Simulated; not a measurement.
## Surface bands of Si(111)-(1x1)-Bi, top site, H below

Aim: the slab bands of Si(111)-(1x1)-Bi, top site, H below, with their weight on the outer layers.

Program: an electronic-structure code. Level of theory: plane-wave DFT, PBE, built-in PAW, in the first sound run; inputs show where later runs differ. Results are calculated unless marked as measured.

**1. Starting point**

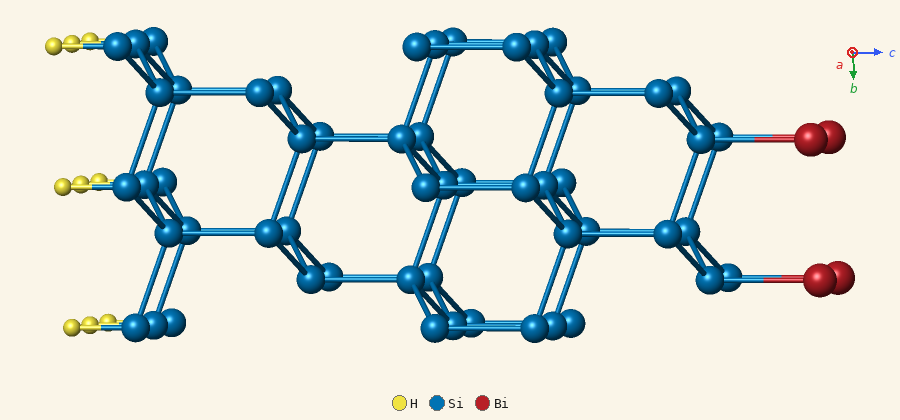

The cell as given, from the side, with the c axis across the page (hydrogen yellow, silicon blue, bismuth red). 2×2×1 cells are drawn. Some periodic images of atoms are drawn too.

The cell holds 12 atoms: 1 H, 10 Si and 1 Bi. Its edges and angles: a = 3.840 Å, b = 3.840 Å, c = 35.414 Å, α = 90.0°, β = 90.0°, γ = 120.0°. Vacuum lies along c.

**2. Relaxing the slab**

The structure is relaxed first, because levels and dipoles at a surface follow the positions of the outer atoms.

input.yaml reads:

```yaml
crystal:
  lattice:
    - [3.83958982, 0.0, 0.0]
    - [-1.91979491, 3.32518233, 0.0]
    - [0.0, 0.0, 35.4138008372]
  atoms:
    - { symbol: H, position: [0.0, 0.0, 0.2541382113] }
    - { symbol: Si, position: [0.0, 0.0, 0.2964945798] }
    - { symbol: Si, position: [0.66666667, 0.33333333, 0.3186258669] }
    - { symbol: Si, position: [0.66666667, 0.33333333, 0.3850197279] }
    - { symbol: Si, position: [0.33333333, 0.66666667, 0.4071510149] }
    - { symbol: Si, position: [0.33333333, 0.66666667, 0.4735448759] }
    - { symbol: Si, position: [0.0, 0.0, 0.4956761629] }
    - { symbol: Si, position: [0.0, 0.0, 0.562070024] }
    - { symbol: Si, position: [0.66666667, 0.33333333, 0.584201311] }
    - { symbol: Si, position: [0.66666667, 0.33333333, 0.650595172] }
    - { symbol: Si, position: [0.33333333, 0.66666667, 0.672726459] }
    - { symbol: Bi, position: [0.33333333, 0.66666667, 0.7458617887] }
kpoints:
  mp_grid: { grid: [12, 12, 1] }
hamiltonian:
  xc: pbe
scf:
  occupations: { method: fermi_dirac, width: 0.1 }
  convergence: { dr2_threshold: 1.0e-08 }
efield:
  axis: 3
  dipole_correction: true
  ramp_position: 0.97
  ramp_width: 0.06
relax:
  f_tol: 0.01
  max_steps: 60
  constraints: [{ sites: [1, 2, 3, 4] }]
output:
  write_potential: true
  write_density: true
  volumetric_format: npy
```

Started as:

```
$ dft run input.yaml --threads 4 --pin off --max-ram 6144MiB --backend cpu --events-out ev --progress --plain --runs-dir out
```

Numbers of over 12 decimals in the logs are rounded to 6 here.

What it wrote:

```text
Engine: dft, x86_64-unknown-linux-gnu
Pseudopotentials: kind: paw
Pseudopotential: H, paw, valence charge 1, recommended cutoff 420 eV (normal), H.paw
Pseudopotential: Si, paw, valence charge 4, recommended cutoff 420 eV (normal), Si.paw
Pseudopotential: Bi, paw, valence charge 15, recommended cutoff 420 eV (normal), Bi.paw
Functional definition: PBE
  parameter kappa = 0.804
  parameter beta = 0.066725
  exchange = pbe_x(kappa = kappa, mu = beta*pi^2/3)
  correlation = pbe_c(beta = beta)
Crystal: 12 atoms, lattice volume = 452.140 Å³
Basis set: ecut = 420 eV, 8843 PW (Γ), exchange–correlation on 54×54×480 points (8 copies of the dense FFT grid, shifted against one another)
Bands: 40, of which v1, the nominal top of the filled ones, is band 28 counted from 1 (27 counted from 0)
Symmetry: 6 space group operations
Space group: P3m1 (ITA 156), of the structure as read, at distance tolerance 7.7e-5 Å
k-points: 19 of 144 (time reversal used)
Non-local potential: H, projectors of the file, l = 0: 2, l = 1: 1
Non-local potential: Si, projectors of the file, l = 0: 2, l = 1: 2, l = 2: 2
Non-local potential: Bi, projectors of the file, l = 0: 2, l = 1: 2, l = 2: 2, l = 3: 2
PAW form: soft (Blöchl's): semilocal exchange-correlation on the pseudo side does not see the compensation charge
PAW one-centre angular grid: H, 110 points (default); XC on 64 Gauss nodes
PAW one-centre angular grid: Si, 110 points (default); XC on 64 Gauss nodes
PAW one-centre angular grid: Bi, 590 points (default); XC on 64 Gauss nodes
Initial density: superposition of atomic densities (neutral atoms: chi_scale 0, normalization atom), corrected by the library's trained network
Initial wavefunctions: pseudopotential atomic-orbital guess
Functional: x = pbe(κ = 0.804, μ = 0.219515), c = pbe(β = 0.066725)
SCF iter   1: F=—  HF=-18770.009815 eV  |F-HF|=—  |Δ(HF+E_count)|=         —  Δρ=1.73e-3  dr2=8.61e-2  ethr=1.77e-3  p=-0.005 e·Å  D=-1.89e-3 V/Å  ΔV_dip=0.07 eV  dr2_dipole=1.98e-2  V_vac-E_F(+/−)=4.05/3.99 eV  ⟨swp⟩=10.2  Hψ=4542  notcnv=0  defer=11
efield: sawtooth ramp at fractional position 0.9700 (set: `efield.ramp_position`, or a place that a band, a saddle search or an elastic batch's reference lends), width 0.0600; the density the first Hamiltonian is built on has a dipole p = -0.005 e·Å; the dipole correction subtracts the counter field D = -1.89e-3 V/Å, which shifts the + side's vacuum level by +0.07 eV against the − side's; the planar-averaged density in the ramp window peaks in size at 5.2e-6 e/Å³
preconditioner: auto → LDOS  [metal: Δε(μ)=0.100 eV  Ē_g=7.881 eV  σ=0.100 eV  W_gap=0.25  n_scr=50 (ndim 8)  ℏωp=11.8 eV  f_vac=0.429  D(μ)=1.02/eV (n_scr^D=6)  β→1.0]
SCF iter   2: F=—  HF=-18770.454691 eV  |F-HF|=—  |Δ(HF+E_count)|=   4.45e-1  Δρ=6.76e-3  dr2=7.09e0  ethr=1.54e-4  p=0.207 e·Å  D=8.27e-2 V/Å  ΔV_dip=-2.93 eV  dr2_dipole=5.30e0  V_vac-E_F(+/−)=3.74/6.67 eV  ⟨swp⟩=5.6  Hψ=1876  notcnv=0  defer=20
SCF iter   3: F=—  HF=-18770.006895 eV  |F-HF|=—  |Δ(HF+E_count)|=   4.48e-1  Δρ=1.19e-3  dr2=7.39e-2  ethr=1.54e-4  p=0.040 e·Å  D=1.61e-2 V/Å  ΔV_dip=-0.57 eV  dr2_dipole=4.92e-3  V_vac-E_F(+/−)=4.04/4.62 eV  ⟨swp⟩=4.5  Hψ=2133  notcnv=0  defer=16
SCF iter   4: F=—  HF=-18769.998772 eV  |F-HF|=—  |Δ(HF+E_count)|=   8.12e-3  Δρ=3.94e-4  dr2=9.79e-3  ethr=1.32e-4  p=0.020 e·Å  D=7.85e-3 V/Å  ΔV_dip=-0.28 eV  dr2_dipole=8.27e-3  V_vac-E_F(+/−)=4.05/4.33 eV  ⟨swp⟩=2.1  Hψ=1009  notcnv=0  defer=14
SCF iter   5: F=—  HF=-18769.998523 eV  |F-HF|=—  |Δ(HF+E_count)|=   2.49e-4  Δρ=2.71e-4  dr2=9.92e-3  ethr=1.75e-5  p=0.024 e·Å  D=9.77e-3 V/Å  ΔV_dip=-0.35 eV  dr2_dipole=5.66e-3  V_vac-E_F(+/−)=4.04/4.38 eV  ⟨swp⟩=2.0  Hψ=1073  notcnv=0  defer=14
SCF iter   6: F=—  HF=-18769.997613 eV  |F-HF|=—  |Δ(HF+E_count)|=   9.10e-4  Δρ=1.39e-4  dr2=3.26e-3  ethr=1.75e-5  p=0.028 e·Å  D=1.12e-2 V/Å  ΔV_dip=-0.40 eV  dr2_dipole=2.78e-3  V_vac-E_F(+/−)=4.04/4.44 eV  ⟨swp⟩=1.1  Hψ=746  notcnv=0  defer=14
SCF iter   7: F=—  HF=-18769.997307 eV  |F-HF|=—  |Δ(HF+E_count)|=   3.07e-4  Δρ=8.04e-5  dr2=7.74e-4  ethr=5.82e-6  p=0.031 e·Å  D=1.25e-2 V/Å  ΔV_dip=-0.44 eV  dr2_dipole=6.31e-4  V_vac-E_F(+/−)=4.04/4.48 eV  ⟨swp⟩=1.1  Hψ=747  notcnv=0  defer=14
SCF iter   8: F=—  HF=-18769.997209 eV  |F-HF|=—  |Δ(HF+E_count)|=   9.77e-5  Δρ=4.36e-5  dr2=4.61e-5  ethr=1.38e-6  p=0.034 e·Å  D=1.35e-2 V/Å  ΔV_dip=-0.48 eV  dr2_dipole=2.45e-5  V_vac-E_F(+/−)=4.04/4.52 eV  ⟨swp⟩=1.4  Hψ=778  notcnv=0  defer=14
SCF iter   9: F=—  HF=-18769.997225 eV  |F-HF|=—  |Δ(HF+E_count)|=   1.62e-5  Δρ=1.89e-5  dr2=1.95e-5  ethr=8.24e-8  p=0.034 e·Å  D=1.38e-2 V/Å  ΔV_dip=-0.49 eV  dr2_dipole=1.20e-5  V_vac-E_F(+/−)=4.04/4.53 eV  ⟨swp⟩=2.2  Hψ=1119  notcnv=0  defer=14
SCF iter  10: F=—  HF=-18769.997223 eV  |F-HF|=—  |Δ(HF+E_count)|=   2.41e-6  Δρ=8.99e-6  dr2=2.54e-6  ethr=3.48e-8  p=0.034 e·Å  D=1.37e-2 V/Å  ΔV_dip=-0.48 eV  dr2_dipole=1.57e-6  V_vac-E_F(+/−)=4.04/4.53 eV  ⟨swp⟩=1.2  Hψ=749  notcnv=0  defer=14
SCF iter  11: F=—  HF=-18769.997268 eV  |F-HF|=—  |Δ(HF+E_count)|=   4.50e-5  Δρ=3.10e-6  dr2=6.01e-8  ethr=4.54e-9  p=0.034 e·Å  D=1.36e-2 V/Å  ΔV_dip=-0.48 eV  dr2_dipole=2.48e-9  V_vac-E_F(+/−)=4.04/4.53 eV  ⟨swp⟩=1.7  Hψ=851  notcnv=0  defer=15
SCF iter  12: F=—  HF=-18769.997268 eV  |F-HF|=—  |Δ(HF+E_count)|=   8.93e-8  Δρ=9.67e-7  dr2=1.16e-8  ethr=1.07e-10  p=0.034 e·Å  D=1.36e-2 V/Å  ΔV_dip=-0.48 eV  dr2_dipole=2.88e-9  V_vac-E_F(+/−)=4.04/4.53 eV  ⟨swp⟩=2.3  Hψ=1206  notcnv=0  defer=15
SCF iter  13: F=-18769.997268 eV  HF=-18769.997268 eV  |F-HF|=1.89e-10  |Δ(HF+E_count)|=   9.35e-9  Δρ=3.99e-7  dr2=2.75e-9  ethr=1.79e-11  p=0.034 e·Å  D=1.36e-2 V/Å  ΔV_dip=-0.48 eV  dr2_dipole=1.06e-9  V_vac-E_F(+/−)=4.04/4.53 eV  ⟨swp⟩=9.2  Hψ=4661  notcnv=0
SCF 1 converged in 13 iterations: F = -18769.997268 eV  dr2 = 2.75e-9
  greatest PAW one-centre occupation: 0.988 electrons in one spin orbital (limit 2), on the Bi atom at site 11 (counted from 0), in its partial waves of l = 2
relax step   1: F+E_penalty+E_count = -18769.99726786 eV  Δ(F+E_penalty+E_count) = +0.000e0 eV  max|allowed force component| = 7.250e-1 eV/Å  Δτ_max = 0.0000 Å  (13 SCF iters, accepted)
Initial density: handed on by an earlier stage of this run
Initial wavefunctions: those handed on with the density
iter 1 solved again at ethr=7.51e-5 eV; its pass at ethr=3.10e-3 eV (dr2=4.20e-2 eV) is discarded
[...]
SCF iter   8: F=—  HF=-18770.039576 eV  |F-HF|=—  |Δ(HF+E_count)|=   2.67e-8  Δρ=1.88e-6  dr2=4.87e-8  ethr=2.47e-10  p=0.036 e·Å  D=1.45e-2 V/Å  ΔV_dip=-0.51 eV  dr2_dipole=1.02e-10  V_vac-E_F(+/−)=3.99/4.50 eV  ⟨swp⟩=2.2  Hψ=985  notcnv=0  defer=20
SCF iter   9: F=-18770.039576 eV  HF=-18770.039576 eV  |F-HF|=1.72e-9  |Δ(HF+E_count)|=   5.37e-9  Δρ=6.85e-7  dr2=3.44e-9  ethr=1.79e-11  p=0.036 e·Å  D=1.45e-2 V/Å  ΔV_dip=-0.51 eV  dr2_dipole=1.65e-13  V_vac-E_F(+/−)=3.99/4.50 eV  ⟨swp⟩=8.2  Hψ=5202  notcnv=0
SCF 3 converged in 9 iterations: F = -18770.039576 eV  dr2 = 3.44e-9
relax step   3: F+E_penalty+E_count = -18770.03957577 eV  Δ(F+E_penalty+E_count) = -2.091e-3 eV  max|allowed force component| = 4.510e-2 eV/Å  Δτ_max = 0.0233 Å  (9 SCF iters, accepted)
SCF iter   1: F=—  HF=-18770.039789 eV  |F-HF|=—  |Δ(HF+E_count)|=         —  Δρ=2.82e-4  dr2=3.70e-4  ethr=6.08e-6  p=0.036 e·Å  D=1.45e-2 V/Å  ΔV_dip=-0.51 eV  dr2_dipole=1.43e-5  V_vac-E_F(+/−)=3.99/4.50 eV  ⟨swp⟩=2.0  Hψ=1700  notcnv=0  defer=20
efield: sawtooth ramp at fractional position 0.9700 (set: `efield.ramp_position`, or a place that a band, a saddle search or an elastic batch's reference lends), width 0.0600; the density the first Hamiltonian is built on has a dipole p = 0.036 e·Å; the dipole correction subtracts the counter field D = 1.45e-2 V/Å, which shifts the + side's vacuum level by -0.51 eV against the − side's; the planar-averaged density in the ramp window peaks in size at 1.6e-6 e/Å³
preconditioner: auto → LDOS  [metal: Δε(μ)=0.095 eV  Ē_g=7.830 eV  σ=0.100 eV  W_gap=0.23  n_scr=50 (ndim 8)  ℏωp=11.8 eV  f_vac=0.422  D(μ)=1.08/eV (n_scr^D=6)  β→1.0]
SCF iter   2: F=—  HF=-18770.039834 eV  |F-HF|=—  |Δ(HF+E_count)|=   4.51e-5  Δρ=1.24e-4  dr2=6.08e-4  ethr=6.60e-7  p=0.037 e·Å  D=1.46e-2 V/Å  ΔV_dip=-0.52 eV  dr2_dipole=4.20e-6  V_vac-E_F(+/−)=3.99/4.51 eV  ⟨swp⟩=2.2  Hψ=1300  notcnv=0  defer=20
SCF iter   3: F=—  HF=-18770.039806 eV  |F-HF|=—  |Δ(HF+E_count)|=   2.78e-5  Δρ=7.98e-5  dr2=4.78e-4  ethr=6.60e-7  p=0.035 e·Å  D=1.38e-2 V/Å  ΔV_dip=-0.49 eV  dr2_dipole=4.62e-5  V_vac-E_F(+/−)=3.99/4.48 eV  ⟨swp⟩=2.2  Hψ=1056  notcnv=0  defer=20
SCF iter   4: F=—  HF=-18770.039750 eV  |F-HF|=—  |Δ(HF+E_count)|=   5.64e-5  Δρ=3.32e-5  dr2=3.04e-5  ethr=6.60e-7  p=0.036 e·Å  D=1.45e-2 V/Å  ΔV_dip=-0.51 eV  dr2_dipole=1.93e-6  V_vac-E_F(+/−)=3.99/4.51 eV  ⟨swp⟩=1.8  Hψ=813  notcnv=0  defer=20
SCF iter   5: F=—  HF=-18770.039720 eV  |F-HF|=—  |Δ(HF+E_count)|=   2.99e-5  Δρ=1.30e-5  dr2=5.56e-6  ethr=5.43e-8  p=0.036 e·Å  D=1.44e-2 V/Å  ΔV_dip=-0.51 eV  dr2_dipole=3.51e-8  V_vac-E_F(+/−)=3.99/4.50 eV  ⟨swp⟩=2.0  Hψ=967  notcnv=0  defer=20
SCF iter   6: F=—  HF=-18770.039763 eV  |F-HF|=—  |Δ(HF+E_count)|=   4.35e-5  Δρ=3.78e-6  dr2=1.54e-7  ethr=9.94e-9  p=0.036 e·Å  D=1.45e-2 V/Å  ΔV_dip=-0.51 eV  dr2_dipole=1.65e-8  V_vac-E_F(+/−)=3.99/4.50 eV  ⟨swp⟩=2.0  Hψ=965  notcnv=0  defer=20
SCF iter   7: F=—  HF=-18770.039763 eV  |F-HF|=—  |Δ(HF+E_count)|=   1.51e-8  Δρ=1.88e-6  dr2=3.09e-8  ethr=2.75e-10  p=0.036 e·Å  D=1.45e-2 V/Å  ΔV_dip=-0.51 eV  dr2_dipole=1.13e-9  V_vac-E_F(+/−)=3.99/4.50 eV  ⟨swp⟩=2.0  Hψ=1148  notcnv=0  defer=20
SCF iter   8: F=-18770.039763 eV  HF=-18770.039763 eV  |F-HF|=4.68e-9  |Δ(HF+E_count)|=   1.13e-8  Δρ=9.43e-7  dr2=6.45e-9  ethr=1.79e-11  p=0.036 e·Å  D=1.45e-2 V/Å  ΔV_dip=-0.51 eV  dr2_dipole=1.26e-10  V_vac-E_F(+/−)=3.99/4.50 eV  ⟨swp⟩=9.2  Hψ=4937  notcnv=0
SCF 4 converged in 8 iterations: F = -18770.039763 eV  dr2 = 6.45e-9
relax step   4: F+E_penalty+E_count = -18770.03976341 eV  Δ(F+E_penalty+E_count) = -1.876e-4 eV  max|allowed force component| = 2.049e-3 eV/Å  Δτ_max = 0.0085 Å  (8 SCF iters, accepted)
NSCF: frozen V_eff on 19 k-points
the band table was solved once a step of the walk had ended and its energy, with any forces and stress, was formed, with the checks that follow a solve (4056 applications of the Hamiltonian). They found nothing against the state; the energy, forces and stress were not computed again (output.eigenvalues in the input reference)
WARN: The output density's exchange-correlation potential varies sharply where the density is thin. Do not read a vacuum level from v_tot or v_xc, or from such a field of the output density. On a cell that repeats whose density bears no net charge and no dipole along the vacuum's axis use v_es (v_loc + v_h of the components); under efield.dipole_correction with no amplitude use v_es + v_field, which holds any externa [...]
SCF converged after 8 iterations
Free energy (F): -18770.039763 eV
Harris-Foulkes:  -18770.039763 eV  (|F-HF|=4.68e-9)
Internal energy: -18770.006662 eV  (E = F + TS)
E sigma→0 (E₀):  -18770.023213 eV
Entropy (-TS):   -0.033102 eV (-2.758 meV/atom)
Fermi energy:    1.546521 eV
Dipole field:    D = 0.014464 V/Å  (p = 0.036141 e·Å, saw-weighted, corrected)
Work function:   Φ+ = 3.9924 eV   Φ− = 4.5046 eV
Levels:          The Fermi level and band energies are counted from a zero that moves with the ramp; work functions are not
--- Per-component energies (eV) ---
  E_band       = -377.029586
  E_kinetic    = 715.557690
  E_local      = -27029.293472  (includes V_loc(G=0)·N_el)
  E_nonlocal   = 820.546080
  E_hartree    = 13024.672744
  E_xc         = -709.776008
  E_vxc        = -619.999994  (∫ρ·V_xc dr)
  E_paw        = -15791.616674  (= ΣΔE_a)
  E_vpaw       = -311.674213  (= ΣTr[D̂ρ^β])
  E_aug_tail   = -0.001592  (compensation charges beyond the density's cutoff)
  E_efield     = 0.000261  (sawtooth field / dipole correction)
  E_vefield    = -1.510965  (∫n·V_field dr)
  E_ewald      = 10199.904309
  E_smearing   = -0.033102  (= −TS)
  E_closure    = 0.000000  (closes the sum)
  Σ components = -18770.039763   (vs F -18770.039763, Δ=0.00e0)
--- Forces (eV/Å), atoms counted from 1 ---
  atom   1  H      0.00000000    -0.00000000    -0.00004395
  atom   2  Si     0.00000000     0.00000000     0.06336254
  atom   3  Si     0.00000000    -0.00000000    -0.17821772
  atom   4  Si     0.00000000     0.00000000    -0.03220105
  atom   5  Si     0.00000000    -0.00000000     0.14452121
  atom   6  Si     0.00000000     0.00000000    -0.00110011
  atom   7  Si     0.00000000    -0.00000000     0.00204939
  atom   8  Si     0.00000000     0.00000000    -0.00066895
  atom   9  Si     0.00000000    -0.00000000     0.00049388
  atom  10  Si     0.00000000     0.00000000     0.00080291
  atom  11  Si     0.00000000    -0.00000000     0.00075198
  atom  12  Bi    -0.00000000     0.00000000     0.00017350
  max |Σ_I F_I| component: 7.64e-5 eV/Å
--- Band table (eV; the first three rows and the last of 19) ---
  k-point 0: bands = [... 24 lower, 1.1070, 1.3653, 1.3653, 3.0839, 3.2547, 3.3969, 3.6220, 3.8390, ... 8 higher]
  k-point 1: bands = [... 24 lower, 0.7947, 0.9868, 1.2644, 3.3943, 3.5727, 3.5915, 3.7671, 3.8732, ... 8 higher]
  k-point 2: bands = [... 24 lower, 0.5967, 0.6765, 0.9881, 2.3183, 3.2435, 3.4398, 3.6251, 3.9044, ... 8 higher]
  k-point 18: bands = [... 24 lower, -0.9809, -0.9434, -0.2810, -0.0827, 0.0643, 3.3536, 3.3969, 3.5103, ... 8 higher]
--- Relaxed structure (4 steps of the walk, 4 accepted, 0 SCFs on fresh bases) ---
  F+E_penalty+E_count = -18770.03976341 eV   max|allowed force component| = 2.049e-3 eV/Å
  atoms:
    - { symbol: H, position: [-1.4573522092338418e-19, 0, 0.254015] }
    - { symbol: Si, position: [0.0, 0.0, 0.296495] }
    - { symbol: Si, position: [0.666667, 0.333333, 0.318626] }
    - { symbol: Si, position: [0.666667, 0.333333, 0.3850197279] }
    - { symbol: Si, position: [0.333333, 0.666667, 0.407151] }
    - { symbol: Si, position: [0.333333, 0.666667, 0.474005] }
    - { symbol: Si, position: [1.1124884080710713e-18, 0, 0.496617] }
    - { symbol: Si, position: [1.6329180621815226e-18, 0, 0.563451] }
    - { symbol: Si, position: [0.666667, 0.333333, 0.586029] }
    - { symbol: Si, position: [0.666667, 0.333333, 0.653003] }
    - { symbol: Si, position: [0.333333, 0.666667, 0.675712] }
    - { symbol: Bi, position: [0.333333, 0.666667, 0.751491] }
```

Run time: 19 s. Hardware: 4 threads of Intel Xeon 6975P-C (Granite Rapids), shared host; peak memory 1 GiB.

The steps of the relaxation:

| step | energy less that of the first step (eV) | largest force component (eV/Å) |
| --- | --- | --- |
| 1 | 0.0000 | 0.7250 |
| 2 | -0.0402 | 0.1670 |
| 3 | -0.0423 | 0.0451 |
| 4 | -0.0425 | 0.0020 |

Forces are held to the 6 operations that the run works with; a distortion that breaks them can't arise in this run.

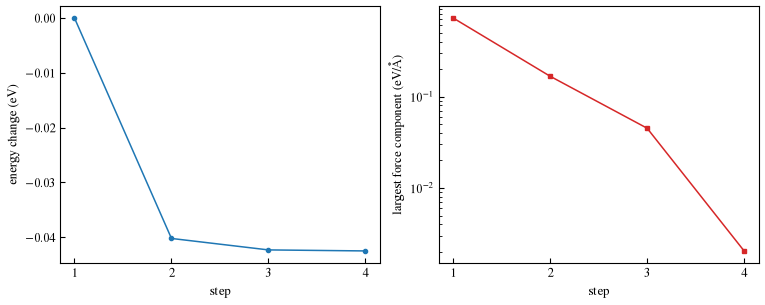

Energy and largest force along the relaxation.

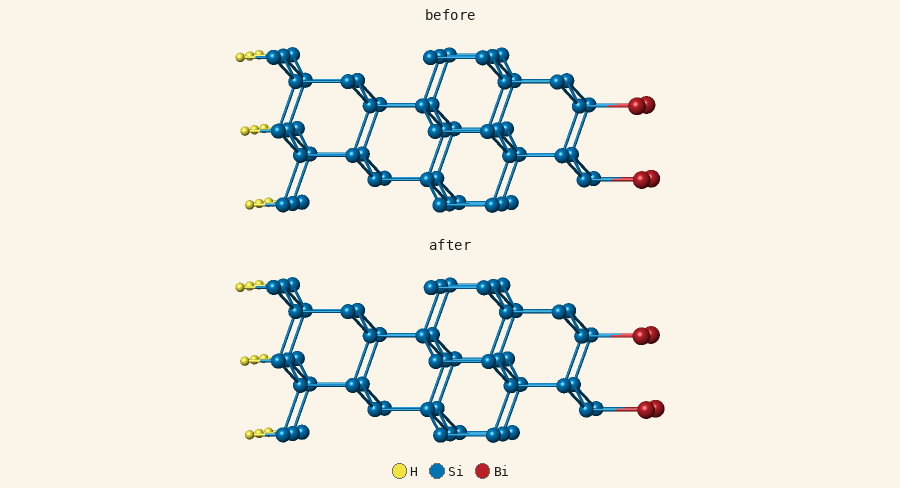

Before and after, at one scale.

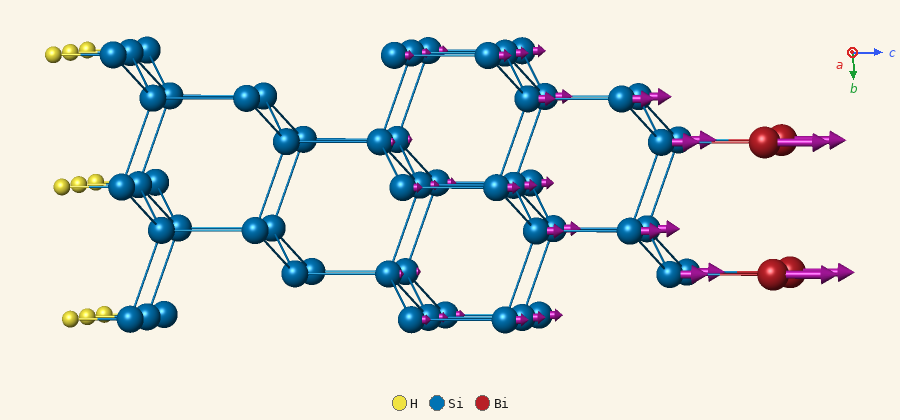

Displacements in the relaxation, exaggerated; the longest in the cell stands for 0.20 Å. 2×2×1 cells are drawn. Some periodic images of atoms are drawn too.

The atoms that moved most (Å):

| atom | dx | dy | dz | length |
| --- | --- | --- | --- | --- |
| Bi12 | 0.000 | 0.000 | 0.199 | 0.199 |
| Si11 | 0.000 | 0.000 | 0.106 | 0.106 |
| Si10 | 0.000 | 0.000 | 0.085 | 0.085 |
| Si9 | 0.000 | 0.000 | 0.065 | 0.065 |
| Si8 | 0.000 | 0.000 | 0.049 | 0.049 |
| Si7 | 0.000 | 0.000 | 0.033 | 0.033 |
| Si6 | 0.000 | 0.000 | 0.016 | 0.016 |

Final coordinates:

```cif
data_structure
_symmetry_space_group_name_H-M 'P 1'
_symmetry_Int_Tables_number 1
_cell_length_a 3.8396
_cell_length_b 3.8396
_cell_length_c 35.4138
_cell_angle_alpha 90.000
_cell_angle_beta 90.000
_cell_angle_gamma 120.000
_cell_volume 452.14
loop_
_atom_site_label
_atom_site_type_symbol
_atom_site_fract_x
_atom_site_fract_y
_atom_site_fract_z
_atom_site_occupancy
H1 H 0.00000 0.00000 0.25401 1
Si2 Si 0.00000 0.00000 0.29649 1
Si3 Si 0.66667 0.33333 0.31863 1
Si4 Si 0.66667 0.33333 0.38502 1
Si5 Si 0.33333 0.66667 0.40715 1
Si6 Si 0.33333 0.66667 0.47400 1
Si7 Si 0.00000 0.00000 0.49662 1
Si8 Si 0.00000 0.00000 0.56345 1
Si9 Si 0.66667 0.33333 0.58603 1
Si10 Si 0.66667 0.33333 0.65300 1
Si11 Si 0.33333 0.66667 0.67571 1
Bi12 Bi 0.33333 0.66667 0.75149 1
```

Numbers from this step:

| Property | Result |
| --- | --- |
| energy at zero smearing | -18770.0232 eV |
| work function, upper face | 3.992 eV |
| work function, lower face | 4.505 eV |
| dipole along the normal | 0.03614 e·Å |
| step between the vacuum levels | -0.5122 eV |

The relaxation took 4 steps and lowered the energy by 0.042 eV; the largest force on the free atoms ends at 0.0020 eV/Å.

The work function of the upper face is 3.99 eV.

(Continued in part 2 of 3.)

[Logs are printed without paths, hosts, clocks, repeated set-up lines and the standing remarks that a program may print on its own settings, such as how far it seeks lower states.]

[Hosts, paths, dates, database ids (printed as entryN), source tags and the programs' standing remarks are cut or masked in the printed files.]

[Maps of the electrostatic potential energy from the program leave out the sawtooth potential of an applied field or a dipole correction, so their vacuum need not be flat; planar profiles and work functions include it.]
